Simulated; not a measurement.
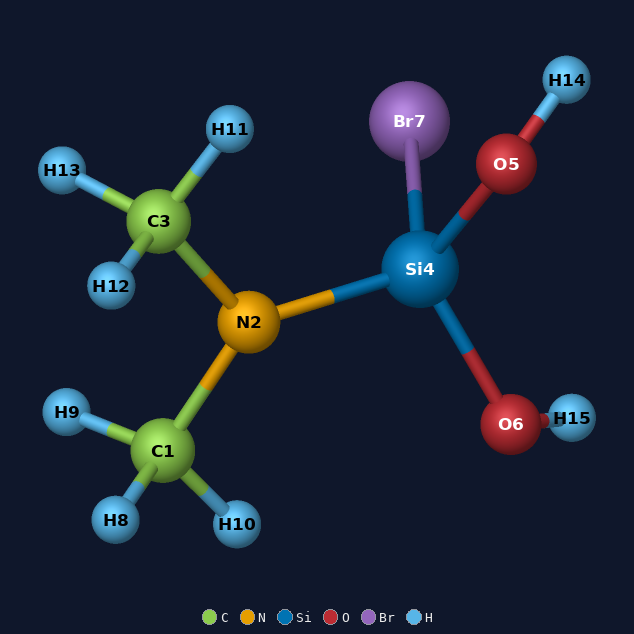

Harmonic vibrations computed with RKS PBE0-D4/def2-TZVP at a stationary point of the same level.

### Minimum or transition state?

A minimum: no imaginary frequency, and the lowest mode lies at 54 cm⁻¹.

### How many vibrational modes are there, and where do they lie?

39 modes: 54, 79, 147, 189, 198, 207, 244, 260, 292, 295, 321, 384, 390, 434, 689, 826, 845, 923, 995, 1050, 1097, 1123, 1175, 1236, 1350, 1442, 1469, 1478, 1488, 1498, 1524, 3002, 3006, 3052, 3059, 3147, 3147, 3925, 3927 cm⁻¹.

Run time: the PBE0-D4/def2-TZVP vibrational analysis behind this took 2.9 min of wall time on one NVIDIA H100 GPU, with 3 threads (processor not recorded). Shared GPU; development build.
